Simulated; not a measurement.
**WSi2N4 bilayer (AB) in a perpendicular field**

What dipole does a perpendicular field induce in the WSi2N4 bilayer (AB), and does the gap follow? A positive field points along +c.

Method: plane-wave DFT, PBE-D3(BJ), built-in PAW.

**1. Starting point**

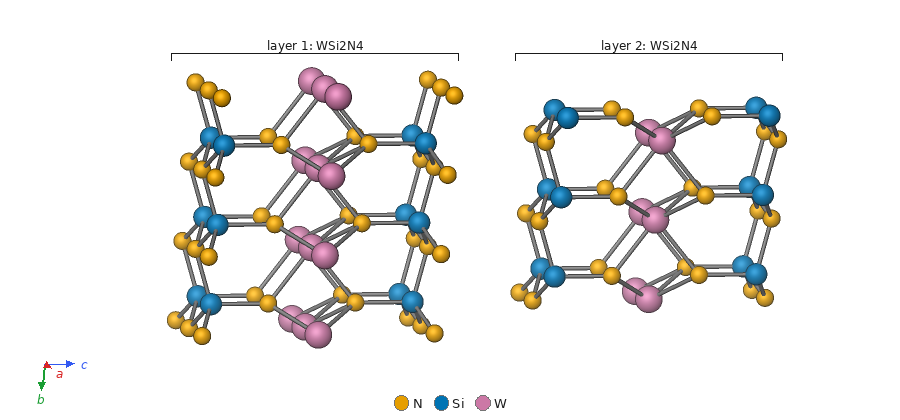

The starting structure, seen from the side, with the c axis across the page (nitrogen orange, silicon blue, tungsten pink). 2×3×1 cells are drawn. Bonds to atoms that aren't drawn are left out. Some periodic images of atoms are drawn too.

The cell holds 14 atoms: 8 N, 4 Si and 2 W. Its edges and angles: a = 2.920 Å, b = 2.920 Å, c = 65.802 Å, α = 90.0°, β = 90.0°, γ = 120.0°. Regions: layer 1: WSi2N4, 7 atoms (4 N, 2 Si and 1 W); layer 2: WSi2N4, 7 atoms (4 N, 2 Si and 1 W). Vacuum lies along c.

Coordinates:

```xyz
14
Lattice="2.9200 0.0000 0.0000 -1.4600 2.5288 0.0000 0.0000 0.0000 65.8020" Properties=species:S:1:pos:R:3
N     0.0000    0.0000   24.2000
Si    0.0000    1.6859   24.6694
N     0.0000    1.6859   26.4194
W     0.0000    0.0000   27.7505
N     0.0000    1.6859   29.0816
Si    0.0000    1.6859   30.8316
N     0.0000    0.0000   31.3010
N     0.0000    1.6859   34.5010
Si    1.4600    0.8429   34.9705
N     1.4600    0.8429   36.7205
W     0.0000    1.6859   38.0515
N     1.4600    0.8429   39.3826
Si    1.4600    0.8429   41.1326
N     0.0000    1.6859   41.6020
```

**2. Relaxation**

The starting cell is a guess, so the in-plane lattice and the atoms are relaxed first, with the slab cut off from its images along the normal.

input.yaml reads:

```yaml
crystal:
  lattice:
    - [2.92, 0.0, 0.0]
    - [-1.46, 2.5287941791, 0.0]
    - [0.0, 0.0, 65.8020441666]
  atoms:
    - { symbol: "N", position: [0.0, 0.0, 0.3677697297] }
    - { symbol: Si, position: [0.3333333333, 0.6666666667, 0.3749037373] }
    - { symbol: "N", position: [0.3333333333, 0.6666666667, 0.4014986558] }
    - { symbol: W, position: [0.0, 0.0, 0.4217271879] }
    - { symbol: "N", position: [0.3333333333, 0.6666666667, 0.4419557199] }
    - { symbol: Si, position: [0.3333333333, 0.6666666667, 0.4685506384] }
    - { symbol: "N", position: [0.0, 0.0, 0.475684646] }
    - { symbol: "N", position: [0.3333333333, 0.6666666667, 0.524315354] }
    - { symbol: Si, position: [0.6666666667, 0.3333333333, 0.5314493616] }
    - { symbol: "N", position: [0.6666666667, 0.3333333333, 0.5580442801] }
    - { symbol: W, position: [0.3333333333, 0.6666666667, 0.5782728121] }
    - { symbol: "N", position: [0.6666666667, 0.3333333333, 0.5985013442] }
    - { symbol: Si, position: [0.6666666667, 0.3333333333, 0.6250962627] }
    - { symbol: "N", position: [0.3333333333, 0.6666666667, 0.6322302703] }
  periodic: [true, true, false]
kpoints:
  mp_grid: { grid: [12, 12, 1] }
hamiltonian:
  xc: pbe
  dispersion: d3bj
scf:
  occupations: { method: fermi_dirac, width: 0.05 }
  convergence: { dr2_threshold: 1.0e-09 }
relax:
  f_tol: 0.004
  max_steps: 90
  cell: {}
output:
  write_potential: true
  write_density: true
  volumetric_format: npy
```

On the command line:

```console
$ dft run input.yaml --threads 4 --pin off --max-ram 8192MiB --backend cpu --events-out ev --progress --plain --runs-dir out
```

Numbers of over 12 decimals in the logs are rounded to 6 here.

The log of the run:

```text
Warning: relax.cell: scf.convergence.dr2_threshold = 1e-9 eV is looser than the 1.86449881427e-10 eV advised for a relaxation that steers and ends on the stress (1e-10 eV for each atom of the cell: 14, times the square of relax.cell.stress_2d_tol = 0.05 N/m over 27.4 Å (the atoms' height at the walk's start and 5 Å past either face), 1.825e-2 GPa, over a crystal's default 0.05). What an SCF threshold leaves in a stress goes as its square root, and in the free energy as the threshold itself, and one threshold admits the most on a small cell: [figures from the program's tests cut] Set scf.convergence.dr2_threshold to 1.86449881427e-10 eV or tighter. [rest of the remark cut]
Engine: dft, x86_64-unknown-linux-gnu
Pseudopotentials: kind: paw
Pseudopotential: N, paw, valence charge 5, recommended cutoff 420 eV (normal), N.paw
Pseudopotential: Si, paw, valence charge 4, recommended cutoff 420 eV (normal), Si.paw
Pseudopotential: W, paw, valence charge 14, recommended cutoff 420 eV (normal), W.paw
Functional definition: PBE
  parameter kappa = 0.804
  parameter beta = 0.066725
  exchange = pbe_x(kappa = kappa, mu = beta*pi^2/3)
  correlation = pbe_c(beta = beta)
Crystal: 14 atoms, lattice volume = 485.887 Å³
Basis set: ecut = 420 eV, 9399 PW (Γ), exchange–correlation on 40×40×900 points (8 copies of the dense FFT grid, shifted against one another)
Bands: 56, of which v1, the nominal top of the filled ones, is band 42 counted from 1 (41 counted from 0)
Symmetry: 6 space group operations
Space group: P3m1 (ITA 156), of the structure as read, at distance tolerance 7.9e-5 Å
k-points: 19 of 144 (time reversal used)
Non-local potential: N, projectors of the file, l = 0: 2, l = 1: 2, l = 2: 1
Non-local potential: Si, projectors of the file, l = 0: 2, l = 1: 2, l = 2: 2
Non-local potential: W, projectors of the file, l = 0: 3, l = 1: 2, l = 2: 2, l = 3: 1
PAW form: soft (Blöchl's): semilocal exchange-correlation on the pseudo side does not see the compensation charge
PAW one-centre angular grid: N, 110 points (default); XC on 64 Gauss nodes
PAW one-centre angular grid: Si, 110 points (default); XC on 64 Gauss nodes
PAW one-centre angular grid: W, 590 points (default); XC on 64 Gauss nodes
Initial density: superposition of atomic densities (neutral atoms: chi_scale 0, normalization atom), corrected by the library's trained network
Initial wavefunctions: pseudopotential atomic-orbital guess
Functional: x = pbe(κ = 0.804, μ = 0.219515), c = pbe(β = 0.066725)
SCF iter   1: F=—  HF=-26400.969261 eV  |F-HF|=—  |Δ(HF+E_count)|=         —  Δρ=3.19e-3  dr2=2.35e-2  ethr=1.77e-3  ⟨swp⟩=13.6  Hψ=8464  notcnv=0  defer=37
preconditioner: auto → Resta (q_TF=auto, 2.036 Å⁻¹)  ε∞=2.4  [insulator: Δε(μ)=2.495 eV  Ē_g=11.942 eV  σ=0.050 eV  W_gap=1.00  n_scr=42 (ndim 8)  ℏωp=13.9 eV  f_vac=0.684  D(μ)=0.00/eV (n_scr^D=0)  ε∞_Penn≈2.4  vacuum switching on, ρ_ref=1.0e-2 e/Å³]
SCF iter   2: F=—  HF=-26400.976602 eV  |F-HF|=—  |Δ(HF+E_count)|=   7.34e-3  Δρ=1.71e-3  dr2=9.87e-3  ethr=2.79e-5  ⟨swp⟩=3.9  Hψ=3032  notcnv=0  defer=149
SCF iter   3: F=—  HF=-26400.980174 eV  |F-HF|=—  |Δ(HF+E_count)|=   3.57e-3  Δρ=1.05e-3  dr2=1.38e-2  ethr=1.18e-5  ⟨swp⟩=3.2  Hψ=2081  notcnv=0  defer=149
SCF iter   4: F=—  HF=-26400.979857 eV  |F-HF|=—  |Δ(HF+E_count)|=   3.16e-4  Δρ=2.30e-4  dr2=6.04e-4  ethr=1.18e-5  ⟨swp⟩=2.3  Hψ=1380  notcnv=0  defer=149
SCF iter   5: F=—  HF=-26400.979935 eV  |F-HF|=—  |Δ(HF+E_count)|=   7.80e-5  Δρ=1.08e-4  dr2=5.36e-5  ethr=7.19e-7  ⟨swp⟩=3.5  Hψ=2178  notcnv=0  defer=149
SCF iter   6: F=—  HF=-26400.980029 eV  |F-HF|=—  |Δ(HF+E_count)|=   9.34e-5  Δρ=5.60e-5  dr2=1.72e-5  ethr=6.38e-8  ⟨swp⟩=3.3  Hψ=2086  notcnv=0  defer=149
SCF iter   7: F=—  HF=-26400.980033 eV  |F-HF|=—  |Δ(HF+E_count)|=   4.22e-6  Δρ=2.04e-5  dr2=4.78e-6  ethr=2.05e-8  ⟨swp⟩=3.4  Hψ=2080  notcnv=0  defer=149
SCF iter   8: F=—  HF=-26400.980114 eV  |F-HF|=—  |Δ(HF+E_count)|=   8.13e-5  Δρ=1.03e-5  dr2=1.12e-6  ethr=5.69e-9  ⟨swp⟩=3.0  Hψ=1751  notcnv=0  defer=154
SCF iter   9: F=—  HF=-26400.980114 eV  |F-HF|=—  |Δ(HF+E_count)|=   3.12e-8  Δρ=5.41e-6  dr2=1.86e-7  ethr=1.33e-9  ⟨swp⟩=3.2  Hψ=1857  notcnv=0  defer=154
SCF iter  10: F=—  HF=-26400.980114 eV  |F-HF|=—  |Δ(HF+E_count)|=   1.15e-7  Δρ=2.11e-6  dr2=1.60e-8  ethr=2.21e-10  ⟨swp⟩=3.2  Hψ=1961  notcnv=0  defer=154
SCF iter  11: F=—  HF=-26400.980114 eV  |F-HF|=—  |Δ(HF+E_count)|=   4.09e-8  Δρ=6.69e-7  dr2=1.82e-9  ethr=1.91e-11  ⟨swp⟩=3.3  Hψ=2232  notcnv=0  defer=154
SCF iter  12: F=-26400.980114 eV  HF=-26400.980114 eV  |F-HF|=9.93e-10  |Δ(HF+E_count)|=  5.24e-10  Δρ=2.47e-7  dr2=2.62e-10  ethr=1.19e-12  ⟨swp⟩=13.6  Hψ=9496  notcnv=0
SCF 1 converged in 12 iterations: F = -26400.980114 eV  dr2 = 2.62e-10
  greatest PAW one-centre occupation: 1.000 electrons in one spin orbital (limit 2), on the W atom at site 10 (counted from 0), in its partial waves of l = 0
relax step   1: F+E_penalty+E_count = -26400.98011439 eV  Δ(F+E_penalty+E_count) = +0.000e0 eV  max|allowed force component| = 1.853e0 eV/Å  Δτ_max = 0.0000 Å  P = -18.008 N/m  Ω = 485.887 Å³  fix = [c, alpha, beta]  reactions: c -0.000 N/m  (12 SCF iters, accepted)
Crystal: 14 atoms, lattice volume = 478.389 Å³
Basis set: ecut = 420 eV, 9315 PW (Γ), exchange–correlation on 40×40×900 points (8 copies of the dense FFT grid, shifted against one another)
Initial density: handed on by an earlier stage of this run
Initial wavefunctions: those handed on with the density
iter 1 solved again at ethr=1.03e-3 eV; its pass at ethr=3.10e-3 eV (dr2=8.62e-1 eV) is discarded
SCF iter   1: F=—  HF=-26401.558972 eV  |F-HF|=—  |Δ(HF+E_count)|=         —  Δρ=1.53e-2  dr2=8.66e-1  ethr=1.03e-3  ⟨swp⟩=4.5  Hψ=7827  notcnv=0  defer=7
preconditioner: auto → Resta (q_TF=auto, 2.042 Å⁻¹)  ε∞=2.3  [insulator: Δε(μ)=1.909 eV  Ē_g=12.436 eV  σ=0.050 eV  W_gap=1.00  n_scr=42 (ndim 8)  ℏωp=14.0 eV  f_vac=0.693  D(μ)=0.00/eV (n_scr^D=0)  ε∞_Penn≈2.3  vacuum switching on, ρ_ref=1.1e-2 e/Å³]
SCF iter   2: F=—  HF=-26401.362756 eV  |F-HF|=—  |Δ(HF+E_count)|=   1.96e-1  Δρ=6.89e-3  dr2=1.34e-1  ethr=1.03e-3  ⟨swp⟩=4.8  Hψ=2627  notcnv=0  defer=28
SCF iter   3: F=—  HF=-26401.343857 eV  |F-HF|=—  |Δ(HF+E_count)|=   1.89e-2  Δρ=2.52e-3  dr2=1.81e-2  ethr=1.60e-4  ⟨swp⟩=4.6  Hψ=2715  notcnv=0  defer=121
SCF iter   4: F=—  HF=-26401.343862 eV  |F-HF|=—  |Δ(HF+E_count)|=   4.98e-6  Δρ=6.83e-4  dr2=2.60e-3  ethr=2.15e-5  ⟨swp⟩=3.2  Hψ=2232  notcnv=0  defer=133
[...]
relax step   7: F+E_penalty+E_count = -26401.42212824 eV  Δ(F+E_penalty+E_count) = +2.311e-5 eV  max|allowed force component| = 7.406e-4 eV/Å  Δτ_max = 0.0010 Å  P = +0.001 N/m  Ω = 475.916 Å³  energy of the carried Pulay correction = +9.269e-3 eV  fix = [c, alpha, beta]  reactions: c +0.000 N/m  (7 SCF iters, accepted)
[...]
relax step   8: F+E_penalty+E_count = -26401.41407377 eV  Δ(F+E_penalty+E_count) = +8.054e-3 eV  max|allowed force component| = 9.001e-4 eV/Å  Δτ_max = 0.0000 Å  P = -0.227 N/m  Ω = 475.916 Å³  fix = [c, alpha, beta]  reactions: c -0.000 N/m  stress off target by 2.27e-1 N/m on what of the cell is left free  SCF on the basis re-selected at this cell (its energy is not comparable with the rows above)  (6 SCF iters)
[...]
relax step   9: F+E_penalty+E_count = -26401.41422075 eV  Δ(F+E_penalty+E_count) = -1.470e-4 eV  max|allowed force component| = 3.818e-4 eV/Å  Δτ_max = 0.0006 Å  P = -0.006 N/m  Ω = 475.775 Å³  energy of the carried Pulay correction = +1.314e-4 eV  fix = [c, alpha, beta]  reactions: c -0.000 N/m  (7 SCF iters, accepted)
iter 1 solved again at ethr=1.74e-7 eV; its pass at ethr=3.10e-3 eV (dr2=1.46e-4 eV) is discarded
SCF iter   1: F=—  HF=-26401.414173 eV  |F-HF|=—  |Δ(HF+E_count)|=         —  Δρ=3.73e-6  dr2=3.94e-8  ethr=1.74e-7  ⟨swp⟩=7.4  Hψ=14804  notcnv=0
eigensolver tolerance schedule: the retry pair's looser diagonalisation over-reported the residual by 3706.29 of it (diagonalisation noise at 0.26 of the residual, at the tolerance the schedule requests for it); recorded, not acted on — ethr = c·dr2/N_el stays at c = 1.0e-1
preconditioner: auto → Resta (q_TF=auto, 2.043 Å⁻¹)  ε∞=2.3  [insulator: Δε(μ)=2.231 eV  Ē_g=12.346 eV  σ=0.050 eV  W_gap=1.00  n_scr=42 (ndim 8)  ℏωp=14.0 eV  f_vac=0.691  D(μ)=0.00/eV (n_scr^D=0)  ε∞_Penn≈2.3  vacuum switching on, ρ_ref=1.1e-2 e/Å³]
SCF iter   2: F=—  HF=-26401.414080 eV  |F-HF|=—  |Δ(HF+E_count)|=   9.32e-5  Δρ=2.17e-6  dr2=2.72e-8  ethr=4.69e-11  ⟨swp⟩=7.0  Hψ=4988  notcnv=0
SCF iter   3: F=—  HF=-26401.414080 eV  |F-HF|=—  |Δ(HF+E_count)|=   4.72e-9  Δρ=1.39e-6  dr2=6.50e-9  ethr=3.24e-11  ⟨swp⟩=2.5  Hψ=1399  notcnv=0
SCF iter   4: F=—  HF=-26401.414080 eV  |F-HF|=—  |Δ(HF+E_count)|=  3.71e-10  Δρ=8.45e-7  dr2=2.08e-9  ethr=7.73e-12  ⟨swp⟩=2.8  Hψ=1932  notcnv=0
SCF iter   5: F=-26401.414080 eV  HF=-26401.414080 eV  |F-HF|=6.44e-10  |Δ(HF+E_count)|=   1.02e-9  Δρ=4.10e-7  dr2=5.23e-10  ethr=1.19e-12  ⟨swp⟩=24.3  Hψ=11265  notcnv=0
SCF 10 converged in 5 iterations: F = -26401.414080 eV  dr2 = 5.23e-10
relax step  10: F+E_penalty+E_count = -26401.41408005 eV  Δ(F+E_penalty+E_count) = +1.407e-4 eV  max|allowed force component| = 3.840e-4 eV/Å  Δτ_max = 0.0000 Å  P = -0.008 N/m  Ω = 475.775 Å³  fix = [c, alpha, beta]  reactions: c -0.000 N/m  stress off target by 8.16e-3 N/m on what of the cell is left free  SCF on the basis re-selected at this cell (its energy is not comparable with the rows above)  (5 SCF iters)
basis re-selected at this cell: Δ(F+E_penalty+E_count) = +1.407e-4 eV, ΔP = -0.002 N/m vs the last step (what re-selecting the basis moved, of the pressure what is left beyond the Pulay correction that the steps carried, after the strain that the cell walked since its last selection, with what the two solves' SCF thresholds leave and, on support functions, any second-order correction that the steps lacked; it is no m [...]
WARN: The output density's exchange-correlation potential varies sharply where the density is thin. Do not read a vacuum level from v_tot or v_xc, or from such a field of the output density. On a cell that repeats whose density bears no net charge and no dipole along the vacuum's axis use v_es (v_loc + v_h of the components); under efield.dipole_correction with no amplitude use v_es + v_field, which holds any externa [...]
SCF converged after 5 iterations
Free energy (F): -26401.414080 eV
Harris-Foulkes:  -26401.414080 eV  (|F-HF|=6.44e-10)
Internal energy: -26401.414080 eV  (E = F + TS)
E sigma→0 (E₀):  -26401.414080 eV
Fermi energy:    -4.147138 eV
--- Per-component energies (eV) ---
  E_band       = -1724.878679
  E_kinetic    = 2153.974185
  E_local      = -898953.820914  (includes V_loc(G=0)·N_el)
  E_nonlocal   = 459.516142
  E_hartree    = 448161.549316
  E_xc         = -1247.532123
  E_vxc        = -1292.115518  (∫ρ·V_xc dr)
  E_paw        = -20196.658067  (= ΣΔE_a)
  E_vpaw       = -415.528367  (= ΣTr[D̂ρ^β])
  E_aug_tail   = 0.000708  (compensation charges beyond the density's cutoff)
  E_ewald      = 443225.511213
  E_disp       = -3.954541  (pairwise vdW)
  E_smearing   = -0.000000  (= −TS)
  E_closure    = -0.000000  (closes the sum)
  Σ components = -26401.414080   (vs F -26401.414080, Δ=0.00e0)
--- Forces (eV/Å), atoms counted from 1 ---
  atom   1  N     -0.00000000     0.00000000     0.00002625
  atom   2  Si     0.00000000    -0.00000000     0.00011591
  atom   3  N      0.00000000     0.00000000    -0.00038423
  atom   4  W     -0.00000000     0.00000000     0.00002012
  atom   5  N      0.00000000     0.00000000     0.00029534
  atom   6  Si     0.00000000    -0.00000000    -0.00011787
  atom   7  N     -0.00000000     0.00000000    -0.00015296
  atom   8  N      0.00000000     0.00000000     0.00017228
  atom   9  Si    -0.00000000    -0.00000000     0.00010253
  atom  10  N      0.00000000     0.00000000    -0.00029093
  atom  11  W     -0.00000000     0.00000000    -0.00003308
  atom  12  N     -0.00000000     0.00000000     0.00037896
  atom  13  Si     0.00000000    -0.00000000    -0.00010660
  atom  14  N      0.00000000     0.00000000    -0.00002862
  max |Σ_I F_I| component: 2.89e-6 eV/Å
--- 2D stress c σ (N/m, compression-positive) ---
       -0.008156       0.000000      -0.000000
       -0.000000      -0.008156      -0.000000
       -0.000000      -0.000000      -0.000000
  P = ½ c Tr σ = -0.0082 N/m
--- Band table (eV; the first three rows and the last of 19) ---
  k-point 0: bands = [... 38 lower, -7.7480, -7.5513, -5.4193, -5.2436, -2.3013, -2.3013, -2.1505, -2.1505, ... 10 higher]
  k-point 1: bands = [... 38 lower, -7.7165, -7.4608, -5.5033, -5.3440, -2.5119, -2.3502, -2.3022, -2.1513, ... 10 higher]
  k-point 2: bands = [... 38 lower, -7.7892, -7.5300, -5.9074, -5.7564, -2.6027, -2.4263, -2.2728, -2.1217, ... 10 higher]
  k-point 18: bands = [... 38 lower, -7.0486, -6.8995, -5.7268, -5.5766, -2.9528, -2.8007, -1.9488, -1.8189, ... 10 higher]
  ° read free of the cell's end (the report's vacuum.weakly_bound_levels)
--- Relaxed structure (8 steps of the walk, 8 accepted, 2 SCFs on fresh bases) ---
  F+E_penalty+E_count = -26401.41408005 eV   max|allowed force component| = 3.840e-4 eV/Å   (the final SCF, on the basis selected at the relaxed cell)
  cell:  # Å, volume = 475.7753 Å³
    - [2.889455, 0, 0]
    - [-1.444727, 2.502341, 0]
    - [0, 0, 65.8020441666]
  atoms:
    - { symbol: N, position: [5.009797033256197e-17, -7.55253754890842e-19, 0.370471] }
    - { symbol: Si, position: [0.333333, 0.666667, 0.378421] }
    - { symbol: N, position: [0.333333, 0.666667, 0.405039] }
    - { symbol: W, position: [4.956455511786447e-17, -7.552537548908371e-19, 0.424244] }
    - { symbol: N, position: [0.333333, 0.666667, 0.443443] }
    - { symbol: Si, position: [0.333333, 0.666667, 0.470046] }
    - { symbol: N, position: [4.873020809186791e-17, -7.552537548908229e-19, 0.477912] }
    - { symbol: N, position: [0.333333, 0.666667, 0.522073] }
    - { symbol: Si, position: [0.666667, 0.333333, 0.529959] }
    - { symbol: N, position: [0.666667, 0.333333, 0.556561] }
    - { symbol: W, position: [0.333333, 0.666667, 0.575757] }
    - { symbol: N, position: [0.666667, 0.333333, 0.594963] }
    - { symbol: Si, position: [0.666667, 0.333333, 0.621581] }
    - { symbol: N, position: [0.333333, 0.666667, 0.629531] }
```

Elapsed: 5.5 min, on 4 threads of Intel Xeon at 2.50GHz (Skylake/Cascade Lake), shared host; peak memory 1.2 GiB.

Step by step:

```tsv
step	energy less that of the first step (eV)	largest force component (eV/Å)	volume (Å³)
1	0.0000	1.8529	485.89
2	-0.3640	0.8044	478.39
3	-0.4403	0.0786	475.06
4	-0.4418	0.0435	475.83
5	-0.4420	0.0270	475.81
6	-0.4420	0.0129	475.88
7	-0.4420	0.0007	475.92
8*	-0.4340	0.0009	475.92
9	-0.4341	0.0004	475.78
10*	-0.4340	0.0004	475.78
```

Relaxation steps marked * repeat the geometry before them on a plane-wave basis chosen anew for their cell, so energy and pressure can jump there.

Forces are held to the 6 operations that the run works with; a distortion that breaks them can't arise in this run.

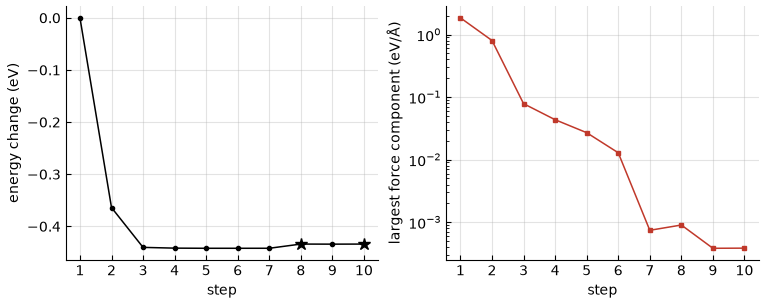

Energy and largest force along the relaxation. Stars mark steps on a basis chosen anew.

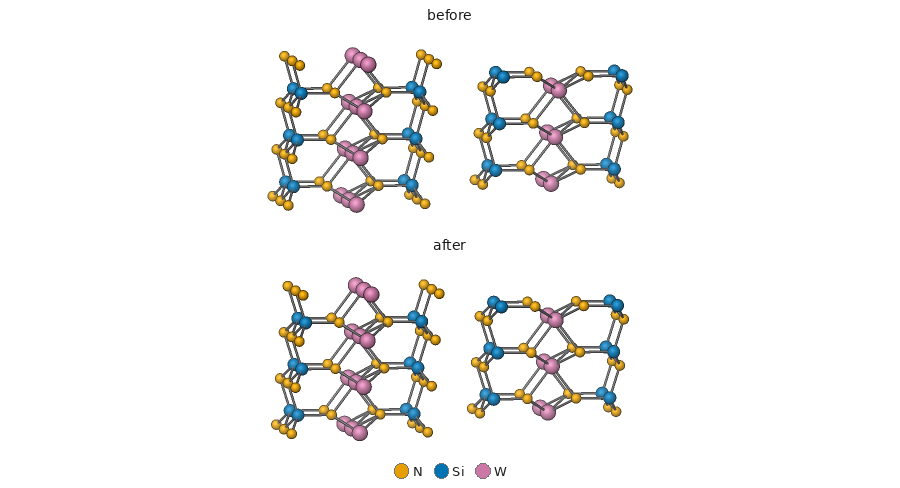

The structure before and after the relaxation, drawn at the same scale. Bonds to atoms that aren't drawn are left out.

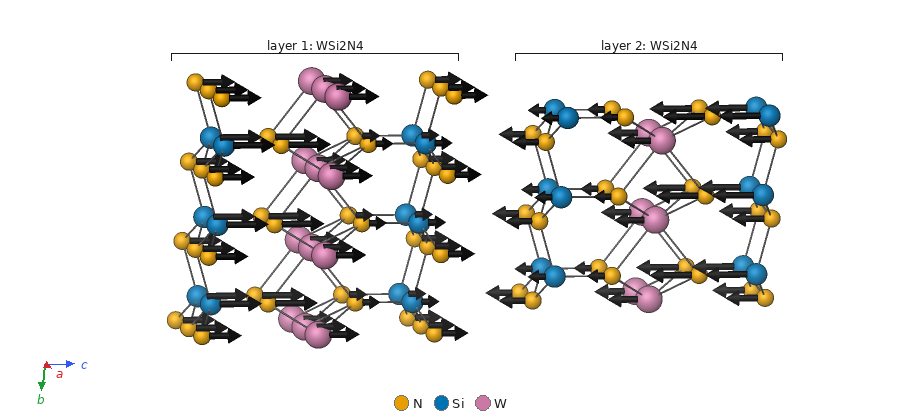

Displacements in the relaxation, exaggerated, measured against the changing cell; the longest in the cell stands for 0.23 Å. Bonds to atoms that aren't drawn are left out. 2×3×1 cells are drawn. Some periodic images of atoms are drawn too.

```tsv
cell as run	before	after	change
a (Å)	2.920	2.889	-1.0 %
b (Å)	2.920	2.889	-1.0 %
```

The atoms that moved most (Å, along periodic axes as changes of fractional coordinates times the final cell, across vacuum about the mean position):

```tsv
atom	dx	dy	dz	length
N3	0.000	0.000	0.233	0.233
N12	0.000	0.000	-0.233	0.233
Si2	0.000	0.000	0.231	0.231
Si13	0.000	0.000	-0.231	0.231
N1	0.000	0.000	0.178	0.178
N14	0.000	0.000	-0.178	0.178
W4	0.000	0.000	0.166	0.166
W11	0.000	0.000	-0.166	0.166
```

Final coordinates:

```xyz
14
Lattice="2.8895 0.0000 0.0000 -1.4447 2.5023 0.0000 0.0000 0.0000 65.8020" Properties=species:S:1:pos:R:3
N     0.0000    0.0000   24.3777
Si    0.0000    1.6682   24.9008
N     0.0000    1.6682   26.6524
W     0.0000    0.0000   27.9161
N     0.0000    1.6682   29.1794
Si    0.0000    1.6682   30.9300
N     0.0000    0.0000   31.4476
N     0.0000    1.6682   34.3535
Si    1.4447    0.8341   34.8724
N     1.4447    0.8341   36.6228
W     0.0000    1.6682   37.8860
N     1.4447    0.8341   39.1498
Si    1.4447    0.8341   40.9013
N     0.0000    1.6682   41.4244
```

Numbers from this step:

```yaml
gap_on_the_k_mesh: 2.231 eV
```

The lattice constant a goes from 2.920 to 2.889 Å.

[end of part 1 of 3]

[Logs are printed without paths, hosts, clocks, repeated set-up lines and the standing remarks that a program may print on its own settings, such as how far it seeks lower states.]

[Hosts, paths, dates, database ids (printed as entryN), source tags and the programs' standing remarks are cut or masked in the printed files.]

[Maps of the electrostatic potential energy from the program leave out the sawtooth potential of an applied field or a dipole correction, so their vacuum need not be flat; planar profiles and work functions include it.]
